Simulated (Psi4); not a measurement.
**Property calculation of ZnHCl**

- system: ZnHCl, SMILES [Cl][ZnH]
- method: wB97M-V/6-31G*, RKS (Psi4 1.11)

The geometry comes from this level: PBE0-D4/def2-TZVP.

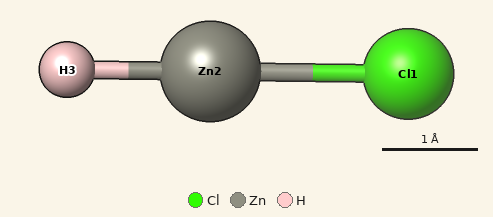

**Figure 1.** The input geometry (ball-and-stick view, seen at a tilt; atoms are numbered from 1 in the order of the input). Sticks mark near contacts. Bond lengths as drawn: Cl–Zn 2.10 Å and H–Zn 1.52 Å.

Input (calc.in):
```
memory 1600 mb

molecule {
  0 1
  Cl     1.621600    -0.593300     0.815700
  Zn    -0.168900     0.036300    -0.087800
  H     -1.463600     0.492300    -0.741100
  symmetry c1
}

set reference rks
set puream true
set scf_type pk
set dft_radial_points 99
set dft_spherical_points 590
set d_convergence 1e-08
set e_convergence 1e-08

energy_value, wavefunction = energy('wb97m-v/6-31G*', return_wfn=True)
oeprop(wavefunction, 'DIPOLE', 'QUADRUPOLE', 'MULLIKEN_CHARGES', 'LOWDIN_CHARGES', title='WB97M-V')
print_variables()
```

Machine: 1 thread of INTEL XEON PLATINUM @ 2.30GHz (Emerald Rapids), 24 GiB of memory available, shared host.

Run as:
```bash
psi4 -n 1 calc.in calc.out
```

Log:
```
Psi4 1.11 release

   => Loading Basis Set <=

    Name: 6-31G*
    Role: ORBITAL
    Keyword: BASIS

         ---------------------------------------------------------
                                   SCF
                              RKS Reference
                        1 Threads,   1525 MiB Core
         ---------------------------------------------------------

  ==> Geometry <==

    Molecular point group: c1
    Full point group: C1v

    Geometry (in Angstrom), charge = 0, multiplicity = 1:

       Center              X                  Y                   Z               Mass
    ------------   -----------------  -----------------  -----------------  -----------------
         CL           1.318172951089    -0.413900746260    -0.000000000000    34.968852682000
         ZN          -0.687335517896     0.215809060578     0.000000000000    63.929142010000
         H           -2.137499799128     0.671888590308     0.000000000000     1.007825032230

  Running in c1 symmetry.

  Rotational constants: A = 35413188.76900  B =      0.16056  C =      0.16056 [cm^-1]
  Rotational constants: A = 1061660690667.79016  B =   4813.55027  C =   4813.55025 [MHz]
  Nuclear repulsion =  141.315874602405017

  Charge       = 0
  Multiplicity = 1
  Electrons    = 48
  Nalpha       = 24
  Nbeta        = 24

  ==> Algorithm <==

  SCF Algorithm Type is PK.
  DIIS enabled.
  MOM disabled.
  Fractional occupation disabled.
  Guess Type is SAD.
  Energy threshold   = 1.00e-08
  Density threshold  = 1.00e-08
  Integral threshold = 1.00e-12

  ==> Primary Basis <==

  Basis Set: 6-31G*
    Blend: 6-31G*
    Number of shells: 22
    Number of basis functions: 54
    Number of Cartesian functions: 60
    Spherical Harmonics?: true
    Max angular momentum: 3

  ==> DFT Potential <==

   => LibXC <=

    Version 7.1.2

   => Composite Functional: WB97M-V <=

    wB97M-V Hyb-GGA Exchange-Correlation Functional

    Deriv               =              1
    GGA                 =           TRUE
    Meta                =           TRUE

    Exchange Hybrid     =           TRUE
    MP2 Hybrid          =          FALSE

   => Exchange-Correlation Functionals <=

    1.0000   wB97M-V exchange-correlation functional

   => Exact (HF) Exchange <=

    0.8500            HF,LR [omega = 0.3000]
    0.1500               HF

   => LibXC Density Thresholds  <==

    XC_HYB_MGGA_XC_WB97M_V:  1.00E-13

   => VV10 Non-Local Parameters <=

    VV10 B              =     6.0000E+00
    VV10 C              =     1.0000E-02

   => Molecular Quadrature <=

    Radial Scheme          =       TREUTLER
    Pruning Scheme         =           NONE
    Nuclear Scheme         =       TREUTLER

    Blocking Scheme        =         OCTREE
    BS radius alpha        =              1
    Pruning alpha          =              1
    Radial Points          =             99
    Spherical Points       =            590
    Total Points           =         166516
    Total Blocks           =           1324
    Max Points             =            256
    Max Functions          =             53
    Weights Tolerance      =       1.00E-15

  ==> Integral Setup <==

  Using in-core PK algorithm.
   Calculation information:
      Number of atoms:                   3
      Number of AO shells:              22
      Number of primitives:             74
      Number of atomic orbitals:        60
      Number of basis functions:        54

      Integral cutoff                 1.00e-12
      Number of threads:                 1

  Performing in-core PK
  Using 3310065 doubles for integral storage.
  We computed 29153 shell quartets total.
  Whereas there are 32131 unique shell quartets.

  Computing range-separated integrals for PK
  We computed 29153 wK shell quartets total.
  Whereas there are 32131 wK unique shell quartets.

  ==> DiskJK: Disk-Based J/K Matrices <==

    J tasked:                  Yes
    K tasked:                  Yes
    wK tasked:                 Yes
    Omega:               3.000E-01
    Memory [MiB]:              655
    Schwarz Cutoff:          1E-12

  Cached 100.0% of DFT collocation blocks in 0.477 [GiB].

  Minimum eigenvalue in the overlap matrix is 3.3818791372E-02.
  Reciprocal condition number of the overlap matrix is 1.0655490195E-02.
    Using symmetric orthogonalization.

  ==> Pre-Iterations <==

  SCF Guess: Superposition of Atomic Densities via on-the-fly atomic UHF (no occupation information).

   -------------------------
    Irrep   Nso     Nmo
   -------------------------
     A         54      54
   -------------------------
    Total      54      54
   -------------------------

  ==> Iterations <==

                        Total Energy        Delta E     RMS |[F,P]|

   @RKS iter SAD: -2236.40761681367530   -2.23641e+03   0.00000e+00
   @RKS iter   1: -2237.70469103818823   -1.29707e+00   5.29669e-02 ADIIS/DIIS
   @RKS iter   2: -2199.40965379376667    3.82950e+01   9.85435e-02 ADIIS/DIIS
   @RKS iter   3: -2239.03448583063800   -3.96248e+01   3.69246e-02 ADIIS/DIIS
   @RKS iter   4: -2239.75076273948844   -7.16277e-01   1.50397e-03 ADIIS/DIIS
   @RKS iter   5: -2239.75426725707075   -3.50452e-03   7.61101e-04 ADIIS/DIIS
   @RKS iter   6: -2239.75503223269152   -7.64976e-04   1.59675e-04 ADIIS/DIIS
   @RKS iter   7: -2239.75511158731115   -7.93546e-05   5.42473e-05 DIIS
   @RKS iter   8: -2239.75511907498094   -7.48767e-06   1.02238e-05 DIIS
   @RKS iter   9: -2239.75511929042796   -2.15447e-07   3.83897e-06 DIIS
   @RKS iter  10: -2239.75511930133416   -1.09062e-08   5.53873e-07 DIIS
   @RKS iter  11: -2239.75511930160837   -2.74213e-10   2.72149e-08 DIIS
   @RKS iter  12: -2239.75511930161201   -3.63798e-12   7.39925e-09 DIIS
  Energy and wave function converged.

  ==> Post-Iterations <==

   Electrons on quadrature grid:
      Ntotal   =   47.9999996032 ; deviation = -3.968e-07

    Orbital Energies [Eh]
    ---------------------

    Doubly Occupied:

       1A   -347.855059     2A   -101.835194     3A    -42.528036
       4A    -37.403722     5A    -37.403722     6A    -37.402919
       7A     -9.615621     8A     -7.317569     9A     -7.313405
      10A     -7.313405    11A     -5.008610    12A     -3.367753
      13A     -3.367434    14A     -3.367434    15A     -0.912338
      16A     -0.620702    17A     -0.603932    18A     -0.603932
      19A     -0.599548    20A     -0.599547    21A     -0.468957
      22A     -0.420153    23A     -0.406154    24A     -0.406154

    Virtual:

      25A      0.031731    26A      0.031731    27A      0.050629
      28A      0.128821    29A      0.194224    30A      0.236827
      31A      0.236827    32A      0.406284    33A      0.573433
      34A      0.586280    35A      0.586280    36A      0.707064
      37A      0.984440    38A      0.984440    39A      0.996946
      40A      0.996955    41A      1.016723    42A      1.176499
      43A      2.159110    44A      2.159112    45A      2.182545
      46A      2.182545    47A      2.398900    48A      2.418375
      49A      2.418375    50A      2.418839    51A      2.418841
      52A      2.427960    53A      2.427960    54A      2.630955

    Final Occupation by Irrep:
              A
    DOCC [    24 ]
    NA   [    24 ]
    NB   [    24 ]

  @RKS Final Energy: -2239.75511930161201

   => Energetics <=

    Nuclear Repulsion Energy =            141.3158746024050174
    One-Electron Energy =               -3399.9267381598101565
    Two-Electron Energy =                1097.3110020354943117
    DFT Exchange-Correlation Energy =     -78.6571803843192470
    Empirical Dispersion Energy =           0.0000000000000000
    VV10 Nonlocal Energy =                  0.2019226046183972
    Total Energy =                      -2239.7551193016120124

Computation Completed

Properties will be evaluated at   0.000000,   0.000000,   0.000000 [a0]

Properties computed using the SCF density matrix

 Multipole Moments:

 ------------------------------------------------------------------------------------
     Multipole            Electronic (a.u.)      Nuclear  (a.u.)        Total (a.u.)
 ------------------------------------------------------------------------------------

 L = 1.  Multiply by 2.5417464519 to convert [e a0] to [Debye]
 Dipole X            :         -0.1088704           -0.6588061           -0.7676765
 Dipole Y            :          0.0330560            0.2075821            0.2406381
 Dipole Z            :         -0.0000000            0.0000000           -0.0000000
 Magnitude           :                                                    0.8045085

 ------------------------------------------------------------------------------------

	total time  =         17 seconds =       0.28 minutes

Properties will be evaluated at   0.000000,   0.000000,   0.000000 [a0]

Properties computed using the WB97M-V density matrix

 Multipole Moments:

 ------------------------------------------------------------------------------------
     Multipole            Electronic (a.u.)      Nuclear  (a.u.)        Total (a.u.)
 ------------------------------------------------------------------------------------

 L = 1.  Multiply by 2.5417464519 to convert [e a0] to [Debye]
 Dipole X            :         -0.1088704           -0.6588061           -0.7676765
 Dipole Y            :          0.0330560            0.2075821            0.2406381
 Dipole Z            :         -0.0000000            0.0000000           -0.0000000
 Magnitude           :                                                    0.8045085

 L = 2.  Multiply by 1.3450342976 to convert [e a0^2] to [Debye ang]
 Quadrupole XX       :       -196.9205751          172.4133940          -24.5071811
 Quadrupole XY       :         55.6348268          -54.1417558            1.4930710
 Quadrupole XZ       :          0.0000000           -0.0000000            0.0000000
 Quadrupole YY       :        -37.2271915           17.0017535          -20.2254380
 Quadrupole YZ       :         -0.0000000            0.0000000           -0.0000000
 Quadrupole ZZ       :        -19.7562154            0.0000000          -19.7562154
 Traceless XX        :       -112.2859144          109.2750115           -3.0109029
 Traceless YY        :         47.4074692          -46.1366290            1.2708402
 Traceless ZZ        :         64.8784453          -63.1383825            1.7400628

 ------------------------------------------------------------------------------------
  Mulliken Charges: (a.u.)
   Center  Symbol    Alpha    Beta     Spin     Total
       1    CL     8.68973  8.68973  0.00000 -0.37947
       2    ZN    14.79398 14.79398  0.00000  0.41204
       3     H     0.51629  0.51629  0.00000 -0.03257

   Total alpha = 24.00000, Total beta = 24.00000, Total charge =  0.00000

  Lowdin Charges: (a.u.)
   Center  Symbol    Alpha    Beta     Spin     Total
       1    CL     8.61972  8.61972  0.00000 -0.23943
       2    ZN    14.86565 14.86565  0.00000  0.26871
       3     H     0.51464  0.51464  0.00000 -0.02927

  Total alpha = 24.00000, Total beta = 24.00000, Total charge =  0.00000

  Variable Map:
  ----------------------------------------------------------------------------
  "CURRENT ENERGY"              =>   -2239.755119301612
  "CURRENT REFERENCE ENERGY"    =>   -2239.755119301612
  "DD SOLVATION ENERGY"         =>       0.000000000000
  "DFT FUNCTIONAL TOTAL ENERGY" =>   -2239.755119301612
  "DFT TOTAL ENERGY"            =>   -2239.755119301612
  "DFT VV10 ENERGY"             =>       0.201922604618
  "DFT XC ENERGY"               =>     -78.657180384319
  "GRID ELECTRONS ALPHA"        =>      23.999999801596
  "GRID ELECTRONS BETA"         =>      23.999999801596
  "GRID ELECTRONS TOTAL"        =>      47.999999603193
  "NUCLEAR REPULSION ENERGY"    =>     141.315874602405
  "ONE-ELECTRON ENERGY"         =>   -3399.926738159810
  "PCM POLARIZATION ENERGY"     =>       0.000000000000
  "PE ENERGY"                   =>       0.000000000000
  "SCF ITERATION ENERGY"        =>   -2239.755119301612
  "SCF ITERATIONS"              =>      12.000000000000
  "SCF TOTAL ENERGY"            =>   -2239.755119301612
  "TWO-ELECTRON ENERGY"         =>    1097.311002035494
  "XC GRID RADIAL POINTS"       =>      99.000000000000
  "XC GRID SPHERICAL POINTS"    =>     590.000000000000
  "XC GRID TOTAL POINTS"        =>  166516.000000000000

  Array Variable Map:
  ----------------------------------------------------------------------------
  "CURRENT DIPOLE"              =>      -0.767676451797 ... -0.000000000001 1 by 3
  "SCF DIPOLE"                  =>      -0.767676451797 ... -0.000000000001 1 by 3
  "SCF TOTAL ENERGIES"          =>   -2236.407616813675 ... -2239.755119301612 1 by 13
  "WB97M-V DIPOLE"              =>      -0.767676451797 ... -0.000000000001 1 by 3
  "WB97M-V QUADRUPOLE"          =>     -24.507181101149 ... -19.756215426729 1 by 6

    Psi4 run time: 0:00:17.54
```

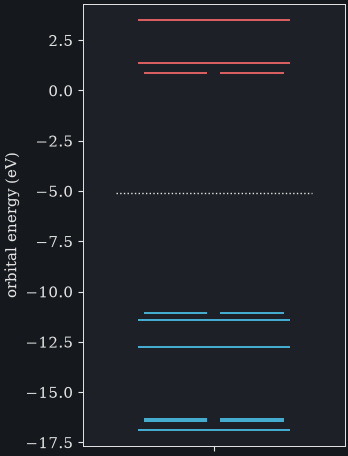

**Figure 2.** Orbital energies near the frontier; the dotted line parts filled from empty levels, and levels within 0.02 eV of each other stand side by side. Highest filled −11.05 eV, lowest empty 0.86 eV, 11.91 eV apart.

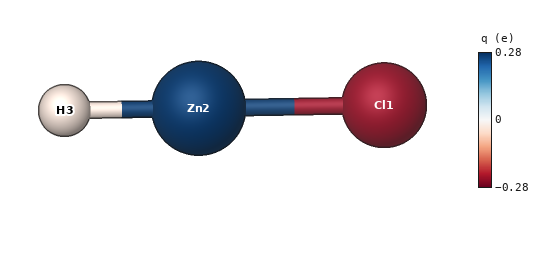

**Figure 3.** Löwdin charges, as the colour of each atom (ball-and-stick view, seen at a tilt; atoms are numbered from 1 in the order of the input). By element: Cl −0.24, Zn +0.27 and H −0.03 e.

Results in brief:

| quantity | value |
| --- | --- |
| outcome | converged |
| total energy | −2239.755119 hartree |
| basis functions | 54 |
| HOMO | −11.05 eV |
| LUMO | 0.86 eV |
| dipole moment | 2.04 D |
| wall time | 19 s |
| peak memory | 0.75 GiB |
